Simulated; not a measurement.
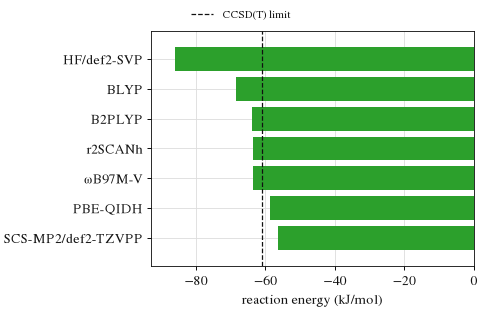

Electronic reaction energy of C₂H₇BS (CBCS) + BH₃ (B) → C₂H₈B₂ (BCBC) + H₂S (S) (SMILES in brackets) at several levels (functionals in def2-TZVPP unless a basis is named), isolated molecules at PBE0-D4 triple-zeta geometries, minima by their frequencies, no zero-point or thermal terms. The line is frozen-core CCSD(T) at the basis limit (MP2 extrapolated from triple and quadruple zeta, plus CCSD(T) less MP2 in a smaller set). B2PLYP and PBE-QIDH hold a correlation term that converges slowly with the basis, so part of the distance to the limit is basis error. No dispersion term is added to BLYP, B2PLYP, r2SCANh and PBE-QIDH. The distance of HF/def2-SVP and SCS-MP2/def2-TZVPP to the limit includes basis error.

> What range do the values span, the line included?

From −85.9 kJ/mol (HF/def2-SVP) to −56.4 kJ/mol (SCS-MP2/def2-TZVPP).

> Give the values.

```
             level  kJ/mol  less CCSD(T) limit
       HF/def2-SVP   −85.9               −25.1
              BLYP   −68.3                −7.5
            B2PLYP   −63.9                −3.1
           r2SCANh   −63.5                −2.6
           ωB97M-V   −63.4                −2.6
          PBE-QIDH   −58.8                 2.1
SCS-MP2/def2-TZVPP   −56.4                 4.5
     CCSD(T) limit   −60.9                 0.0
```

Note: one conformer of each flexible molecule.
